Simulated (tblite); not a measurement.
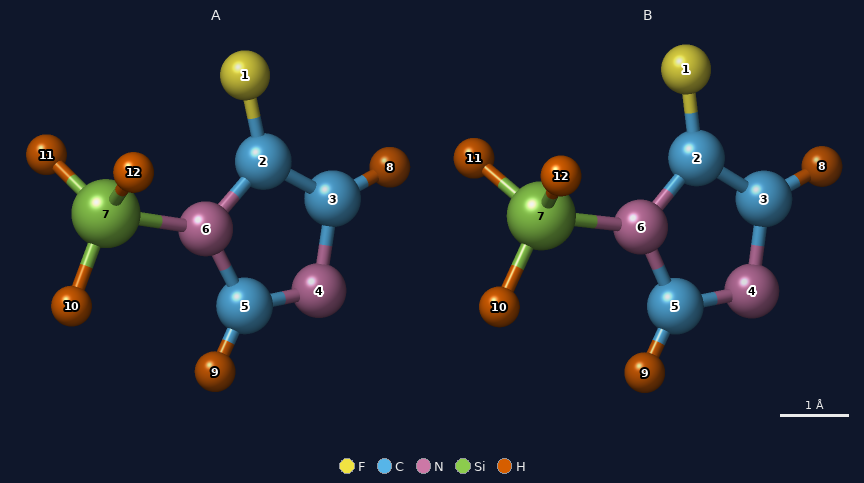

Two geometries of C3H5FN2Si, drawn at one scale. One is the start of a relaxation, the other its converged end. Style: ball-and-stick. Shown at a tilt.

Method: GFN2-xTB geometry optimisation, gas phase (tblite). 

### Which of the two is the end point?

Structure A is the relaxed one. F1 moves most after the best rigid fit: 0.18 Å. By element the largest moves are F 0.18 Å, H 0.09 Å, Si 0.07 Å, C 0.06 Å, N 0.05 Å. Near-neighbour distances that change, for instance: Si7–H10 1.489 → 1.459 Å, N4–C5 1.321 → 1.295 Å, Si7–H12 1.478 → 1.460 Å, C3–H8 1.088 → 1.070 Å. Bond angles that change, for instance: F1–C2–N6 127.3° → 119.3°, N6–Si7–H10 109.6° → 102.9°, H10–Si7–H11 107.7° → 113.5°. After 32 geometry steps the energy has fallen by 5.26 kcal/mol.

Time and hardware: the GFN2-xTB geometry optimisation behind this (12 atoms in its input) took 0.14 s on one thread of Arm Neoverse V2, with a peak memory of 0.18 GiB. The host was shared with other jobs.
